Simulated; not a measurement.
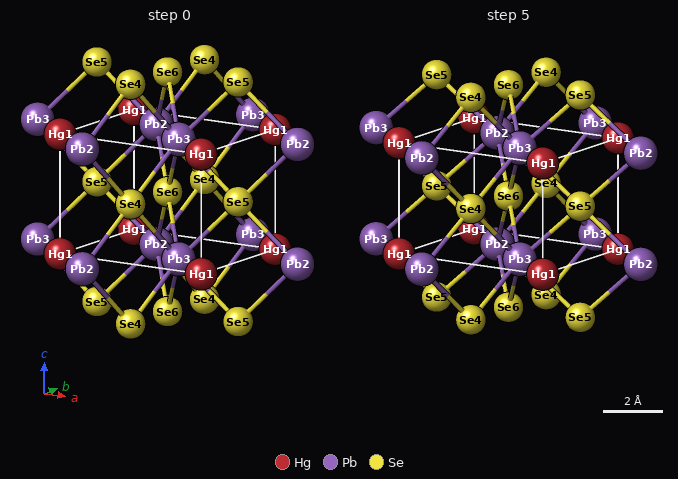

The structure of crystalline HgPb₂Se₃ (built on the YB2Ru3-191 type type) before (left) and after (right) a relaxation, at one scale.

A ball-and-stick model of the cell of the calculation, seen slightly off an axis.

Method: DFT, PBEsol, plane waves, PAW. (plane-wave cutoff 420 eV; k-point mesh 6 × 6 × 6; occupations fermi dirac; smearing width 0.03 eV; no spin polarisation; cell and atoms relaxed; force threshold 0.01 eV/Å; at most 120 steps)

What changed between the two?

No atom moves by more than 0.005 Å relative to the cell. The drawn cell changes as follows: a = b 7.417 → 7.550 Å (+1.8 %), c 4.093 → 3.800 Å (−7.2 %); the volume changes by −3.8 %. Some distances before and after: Pb2–Se4 2.962 → 2.891 Å. Among the angles between lasting bonds that change: Se4–Pb2–Se4 87.4° → 82.2°, Pb2–Se6–Pb3 92.6° → 97.8°, Pb2–Se6–Pb2 87.4° → 82.2°. The space group stays P6/mmm (No. 191). The energy falls by 0.186 eV per cell of the calculation in 3 accepted moves (5 points after the start). All forces vanish by symmetry, so only the cell relaxes. Pressure: −1.56 GPa at the start and 0.00 GPa at the end. The line search rejected the trial step at point 2 of the run. The SCF was repeated once at an unchanged geometry on a basis and grid sized afresh for the cell, which shifted the energy by 0.6 meV per cell of the calculation at most. The run took 47 s on 2 threads of Arm Neoverse V2, on a shared host, peak memory 0.64 GiB.
